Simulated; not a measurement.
# Gap series from V(110) / 4.0 Å vacuum / V(110), part 2 of 2

Aim: how fast does the conductance fall with the vacuum gap, starting from V(110) / 4.0 Å vacuum / V(110)?

unnamed code; plane-wave DFT, PBE, PAW files; density and current solved under bias between two reservoirs (Landauer), atoms on ideal sites; PAW set soft_1.

So far. Step 2 (The sweep at 4.0 Å): I/V at 0.4 V is 0.2607 G0 per cell. The conductance at 0 V is 1.5 times that: the 0 V transmission averaged over ±0.2 eV is 0.38; the step from there to 0.26 is the change of the transmission under bias.

**3. The sweep at 5.5 Å, gap 5.5 A, plane to plane**

The electrodes are moved to 5.5 Å; the physical settings stay.

The cell differs from the one that the last finished run ended in (c 65.074 → 66.574 Å).

File input.yaml:

```yaml
crystal:
  lattice:
    - [1.513, -2.1397051199, 0.0]
    - [1.513, 2.1397051199, 0.0]
    - [0.0, 0.0, 66.5735126372]
  atoms:
    - { symbol: V, position: [0.0, 0.0, 0.1051469229] }
    - { symbol: V, position: [0.5, 0.5, 0.1372874099] }
    - { symbol: V, position: [0.0, 0.0, 0.169427897] }
    - { symbol: V, position: [0.5, 0.5, 0.201568384] }
    - { symbol: V, position: [0.0, 0.0, 0.233708871] }
    - { symbol: V, position: [0.5, 0.5, 0.2658493581] }
    - { symbol: V, position: [0.0, 0.0, 0.2979898451] }
    - { symbol: V, position: [0.5, 0.5, 0.3301303321] }
    - { symbol: V, position: [0.0, 0.0, 0.3622708192] }
    - { symbol: V, position: [0.5, 0.5, 0.3944113062] }
    - { symbol: V, position: [0.0, 0.0, 0.4265517933] }
    - { symbol: V, position: [0.5, 0.5, 0.4586922803] }
    - { symbol: V, position: [0.5, 0.5, 0.5413077197] }
    - { symbol: V, position: [0.0, 0.0, 0.5734482067] }
    - { symbol: V, position: [0.5, 0.5, 0.6055886938] }
    - { symbol: V, position: [0.0, 0.0, 0.6377291808] }
    - { symbol: V, position: [0.5, 0.5, 0.6698696679] }
    - { symbol: V, position: [0.0, 0.0, 0.7020101549] }
    - { symbol: V, position: [0.5, 0.5, 0.7341506419] }
    - { symbol: V, position: [0.0, 0.0, 0.766291129] }
    - { symbol: V, position: [0.5, 0.5, 0.798431616] }
    - { symbol: V, position: [0.0, 0.0, 0.830572103] }
    - { symbol: V, position: [0.5, 0.5, 0.8627125901] }
    - { symbol: V, position: [0.0, 0.0, 0.8948530771] }
kpoints:
  mp_grid: { grid: [8, 8, 1] }
hamiltonian:
  xc: pbe
  pseudopotentials: { kind: paw, paw: { folder: soft_1 } }
scf:
  occupations: { method: fermi_dirac, width: 0.1 }
  max_iter: 80
output:
  current_voltage:
    leads: [[5, 7], [17, 19]]
    bias: [0.4, 0.8]
    kmesh: [18, 18]
    de: 0.036
    electrode_ends: [11, 12]
  write_potential: true
  write_density: true
  volumetric_format: npy
```

Launch:

```console
dft run input.yaml --threads 8 --pin off --max-ram 15360MiB --backend cpu --events-out ev --progress --plain --runs-dir out
```

Numbers of over 12 decimals in the logs are rounded to 6 here.

What it wrote:

```text
[...]
Crystal: 24 atoms, lattice volume = 431.047 Å³
Basis set: ecut = 420 eV, 8437 PW (Γ)
Bands: 188, of which v1, the nominal top of the filled ones, is band 156 counted from 1 (155 counted from 0)
Symmetry: 8 space group operations
[...]
k-points: 21 of 64
[...]
SCF iter   1: F=—  HF=-69910.910831 eV  |F-HF|=—  |Δ(HF+E_count)|=         —  Δρ=1.04e-1  dr2=1.16e3  ethr=3.10e-3  ⟨swp⟩=8.6  Hψ=16706  notcnv=0
[...]
SCF iter  18: F=-69894.499576 eV  HF=-69894.499576 eV  |F-HF|=2.69e-9  |Δ(HF+E_count)|=   5.44e-9  Δρ=1.54e-6  dr2=1.69e-8  ethr=3.21e-11  ⟨swp⟩=22.5  Hψ=20747  notcnv=0
SCF 1 converged in 18 iterations: F = -69894.499576 eV  dr2 = 1.69e-8
[...]
bias +0 V, iteration  1: dr2 1.63e-1 eV, mean Fermi level 11.4319 eV
bias +0 V, iteration  2: dr2 7.83e-4 eV, mean Fermi level 11.4331 eV
bias +0 V, iteration  3: dr2 5.02e-4 eV, mean Fermi level 11.4315 eV
bias +0 V, iteration  4: dr2 2.83e-5 eV, mean Fermi level 11.4324 eV
bias +0 V, iteration  5: dr2 1.33e-5 eV, mean Fermi level 11.4326 eV
bias +0 V, iteration  6: dr2 3.32e-6 eV, mean Fermi level 11.4327 eV
bias +0 V, iteration  7: dr2 1.20e-7 eV, mean Fermi level 11.4327 eV
bias +0 V, iteration  8: dr2 3.52e-8 eV, mean Fermi level 11.4328 eV
bias +0.4 V, iteration  1: dr2 1.59e3 eV, mean Fermi level 11.4531 eV
bias +0.4 V, iteration  2: dr2 2.24e2 eV, mean Fermi level 11.4363 eV
bias +0.4 V, iteration  3: dr2 4.01e0 eV, mean Fermi level 11.4355 eV
bias +0.4 V, iteration  4: dr2 2.20e-2 eV, mean Fermi level 11.4339 eV
bias +0.4 V, iteration  5: dr2 3.83e-3 eV, mean Fermi level 11.4341 eV
bias +0.4 V, iteration  6: dr2 2.66e-4 eV, mean Fermi level 11.4339 eV
bias +0.4 V, iteration  7: dr2 4.35e-4 eV, mean Fermi level 11.4338 eV
bias +0.4 V, iteration  8: dr2 6.55e-6 eV, mean Fermi level 11.4338 eV
bias +0.4 V, iteration  9: dr2 1.69e-6 eV, mean Fermi level 11.4338 eV
bias +0.4 V, iteration 10: dr2 7.41e-8 eV, mean Fermi level 11.4337 eV
bias +0.8 V, iteration  1: dr2 5.91e-1 eV, mean Fermi level 11.4340 eV
bias +0.8 V, iteration  2: dr2 4.27e-2 eV, mean Fermi level 11.4359 eV
bias +0.8 V, iteration  3: dr2 2.57e-3 eV, mean Fermi level 11.4358 eV
bias +0.8 V, iteration  4: dr2 4.24e-4 eV, mean Fermi level 11.4359 eV
bias +0.8 V, iteration  5: dr2 9.11e-4 eV, mean Fermi level 11.4358 eV
bias +0.8 V, iteration  6: dr2 1.22e-4 eV, mean Fermi level 11.4359 eV
bias +0.8 V, iteration  7: dr2 2.46e-6 eV, mean Fermi level 11.4359 eV
bias +0.8 V, iteration  8: dr2 3.17e-7 eV, mean Fermi level 11.4359 eV
bias +0.8 V, iteration  9: dr2 6.26e-7 eV, mean Fermi level 11.4359 eV
bias +0.8 V, iteration 10: dr2 1.17e-8 eV, mean Fermi level 11.4359 eV
transmission: 318 of 3094 steps passed
transmission: 624 of 3094 steps passed
[...]
transmission: 3094 of 3094 steps passed
[...]
SCF converged after 18 iterations
Free energy (F): -69894.499576 eV
[...]
Internal energy: -69893.115478 eV  (E = F + TS)
E sigma→0 (E₀):  -69893.807527 eV
Entropy (-TS):   -1.384098 eV (-57.671 meV/atom)
Fermi energy:    11.428956 eV
[...]
--- Band table (eV; the first three rows and the last of 21) ---
  k-point 0: bands = [... 152 lower, 11.7103, 11.7103, 11.7204, 11.7209, 11.7233, 11.7834, 11.7843, 11.7916, ... 28 higher]
  k-point 1: bands = [... 152 lower, 11.4694, 11.4734, 11.5151, 11.5613, 11.5613, 11.6068, 11.6101, 11.6195, ... 28 higher]
  k-point 2: bands = [... 152 lower, 11.0649, 11.0958, 11.1078, 11.1079, 11.1686, 11.1770, 11.2219, 11.2231, ... 28 higher]
  k-point 20: bands = [... 152 lower, 12.3731, 12.3780, 12.4308, 12.4313, 12.8581, 12.8661, 12.8819, 12.8858, ... 28 higher]
--- Current–voltage curve ---
[...]
electrodes : end at 30.54 and 36.04 Å
  density    : 389 bands, filled at a thermal energy of 1.000e-1 eV; current at 300 K
[...]
At 0 V the conductance is 1.2339e-5 S, 1.9058e14 S/m².
```

Run time: 11 min. Hardware: 8 threads of Arm Neoverse V2, shared host; peak memory 9.9 GiB.

Numbers from this step:

| Quantity | Value |
| --- | --- |
| free energy | -69894.4996 eV |
| energy at zero smearing | -69893.8075 eV |
| Fermi energy | 11.43 eV |
| conductance at 0 V | 1.91e14 S/m² |
| conductance at 0 V per cell | 0.1593 G₀ |
| current at 0.4 V | 2.51e-6 A |
| voltage drop at 0.4 V | 0.3770 V |
| current at 0.8 V | 2.26e-6 A |
| voltage drop at 0.8 V | 0.7758 V |
| I/V at the lowest positive bias, per cell | 0.08104 G₀ |

Cell area 6.475 Å². Table of current through one cell, I by bias:

```tsv
bias (V)	current through one cell, I (μA)
0.000	0
0.400	2.51
0.800	2.26
```

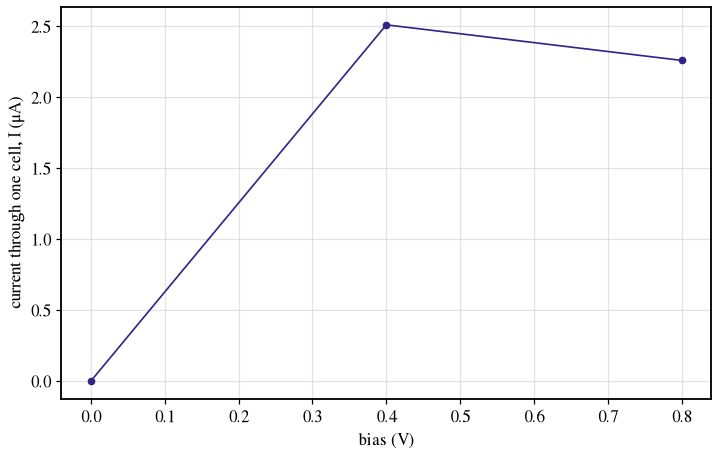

Current through one cell, I, plotted against bias.

Curves for up to five of the biases; the window between the two Fermi levels is ±V/2. The transmission per spin, zone mean by energy, zero at the mean Fermi level; read off at these points:

```tsv
energy (eV)	0 V	0.4 V	0.8 V
-0.684	-	-	0.0562
-0.576	-	-	0.0591
-0.468	-	0.0943	0.0485
-0.360	-	0.105	0.0590
-0.252	0.176	0.0985	0.0491
-0.216	0.193	0.0865	0.0443
-0.144	0.178	0.0936	0.0408
-0.036	0.153	0.0804	0.0278
0.000	0.161	0.0772	0.0267
0.036	0.162	0.0683	0.0142
0.072	0.163	0.0680	0.0240
0.144	0.133	0.0745	0.00977
0.216	0.127	0.0656	0.0223
0.252	0.115	0.0568	0.0283
0.360	-	0.0397	0.0530
0.468	-	0.0421	0.0524
0.576	-	-	0.0576
0.684	-	-	0.0470
```

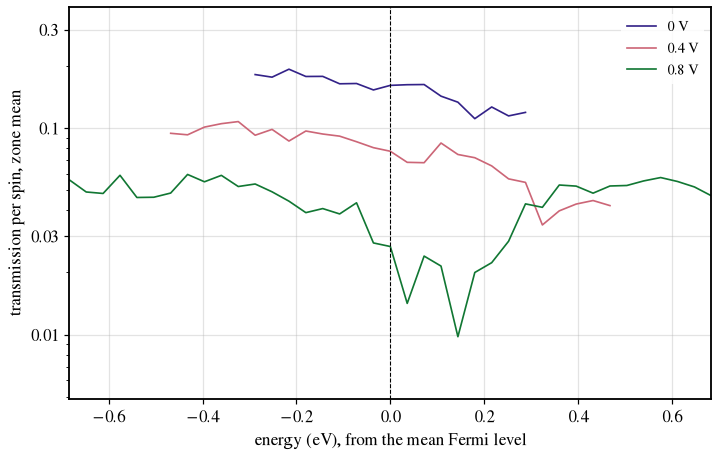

Transmission per spin, zone mean, plotted against energy.

Table of open channels of the leads at 0 V, zone mean by energy, zero at the Fermi level:

```tsv
energy (eV)	channels left	channels right
-0.288	1.84	1.84
-0.252	1.98	1.98
-0.216	2.00	2.00
-0.180	1.95	1.95
-0.144	1.91	1.91
-0.108	1.92	1.92
-0.072	1.78	1.78
-0.036	1.73	1.73
0.000	1.70	1.70
0.036	1.67	1.67
0.072	1.60	1.60
0.108	1.55	1.55
0.144	1.43	1.43
0.180	1.34	1.34
0.216	1.29	1.29
0.252	1.14	1.14
0.288	1.09	1.09
```

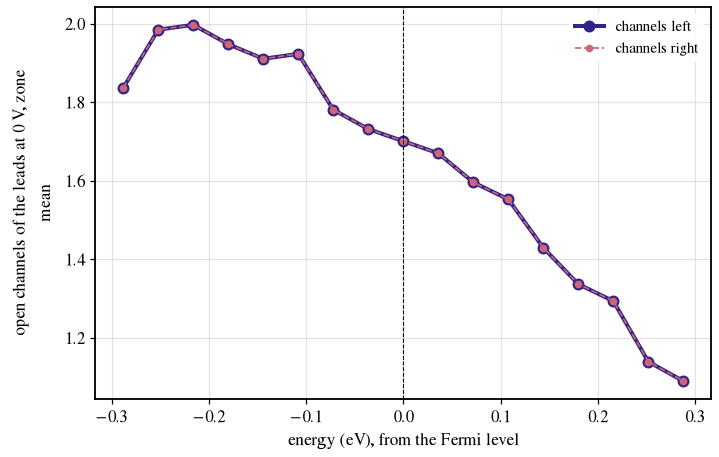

Open channels of the leads at 0 V, zone mean, plotted against energy.

The Hartree potential energy less that at 0 V, planar mean (0.4 V) oscillates, so the rows of the table below give means over windows of 5 Å about each position, cut where the curve ends. Its maxima inside the range that stand out by 2 % of the span (Å: eV): 5.9: 0.205, 19.7: 0.196, 21.9: 0.194, 24.0: 0.196, 28.2: 0.190, 30.8: 0.199, 36.9: -0.166, 39.6: -0.181, 41.4: -0.183, 43.6: -0.182, 45.5: -0.184. Its minima: 18.8: 0.187, 21.1: 0.184, 23.1: 0.180, 27.3: 0.172, 29.5: 0.167, 36.0: -0.194, 38.4: -0.190, 40.5: -0.191, 42.4: -0.193, 44.6: -0.195, 60.6: -0.203.

Hartree potential energy less that at 0 V, planar mean against z; means over each step:

```tsv
z (Å)	0.4 V (eV)	0.8 V (eV)
0	0.0509	0.104
5	0.176	0.354
10	0.201	0.403
15	0.198	0.400
20	0.191	0.392
25	0.187	0.384
30	0.166	0.334
35	-0.112	-0.239
40	-0.186	-0.378
45	-0.189	-0.388
50	-0.194	-0.394
55	-0.199	-0.397
60	-0.196	-0.390
65	-0.0860	-0.170
```

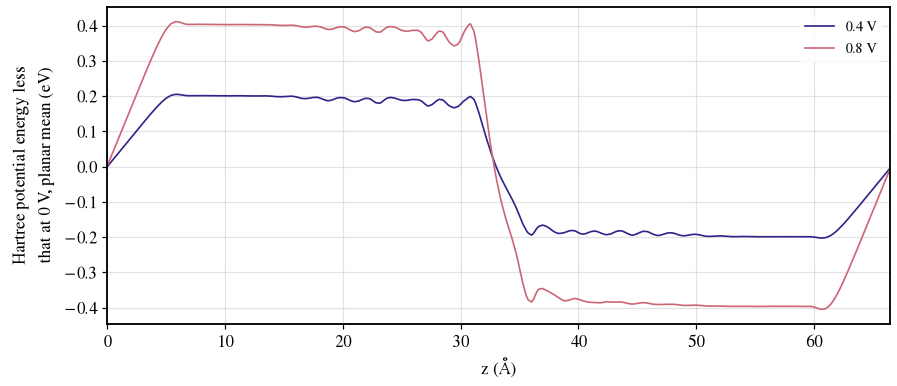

Hartree potential energy less that at 0 V, planar mean against z.

I/V at 0.4 V is 0.08104 G0 per cell, against 0.2607 at 4 Å. The conductance at 0 V is 2.0 times that: the 0 V transmission averaged over ±0.2 eV is 0.16; the step from there to 0.081 is the change of the transmission under bias.

By hand for the two widest gaps: β = ln(0.261/0.0810) / (5.5 − 4) Å = 0.779 Å⁻¹, and ħ²β²/8m = 0.9525 eV Å² × β² = 0.578 eV.

**4. Differences of the sweep at 4.0 Å**

This step: plane-wave DFT, PBE, PAW files; density and current solved under bias between two reservoirs (Landauer), differences of the sweep; PAW set soft_1.

The dI/dV by differences by bias:

```tsv
bias (V)	dI/dV by differences (G0 a cell)
0.200	0.261
0.600	0.0157
```

**5. Differences of the sweep at 5.5 Å**

Table of dI/dV by differences by bias:

```tsv
bias (V)	dI/dV by differences (G0 a cell)
0.200	0.0810
0.600	-0.00810
```

**6. The decay with the gap**

This step: plane-wave DFT, PBE, PAW files; density and current solved under bias between two reservoirs (Landauer), atoms on ideal sites; fit of ln against the gap; PAW set soft_1.

Table of conductance at 0 V by gap:

```tsv
gap (Å)	conductance at 0 V (S/m²)
4.000	4.8e14
5.500	1.9e14
```

Table of current at 0.8 V by gap:

```tsv
gap (Å)	current at 0.8 V (μA)
4.000	8.57
5.500	2.26
```

**7. Outcome**

| Quantity | Value |
| --- | --- |
| I/V at 0.4 V, gap 4 Å | 0.2607 G0 per cell |
| I/V at 0.4 V, gap 5.5 Å | 0.08104 G0 per cell |
| decay constant β between the two widest gaps | 0.779 Å⁻¹ |
| apparent barrier ħ²β²/8m from the widest gaps | 0.578 eV |

Between the two widest gaps the current (at 0.4 V) falls by a factor of 2.2 per ångström (β = 0.78 Å⁻¹), an apparent barrier of 0.58 eV. The gaps are counted from plane to plane of nuclei. That is far under a work function; overlap of the surface potentials can't be assumed to explain it, and resonant states of the two faces may carry the current. The conductance at 0 V is 1.5 times I/V at 4 Å and 2.0 times I/V at 5.5 Å. At 5.5 Å the 0 V transmission averaged over ±0.2 eV is 0.16; the step from there to 0.081 is the change of the transmission under bias. The decay is taken from the current. At 0.8 V the share of the bias that falls between the cuts in the two leads rises from 90 % at 4 Å to 97.0 % at 5.5 Å. On every other k-point the current at 4 Å differs by up to 6.9 % (at 0.4 V), a sign, though no proof, that the mesh serves.

[Logs are printed without paths, hosts, clocks, repeated set-up lines and the standing remarks that a program may print on its own settings, such as how far it seeks lower states.]

[Hosts, paths, dates, database ids (printed as entryN), source tags and the programs' standing remarks are cut or masked in the printed files.]
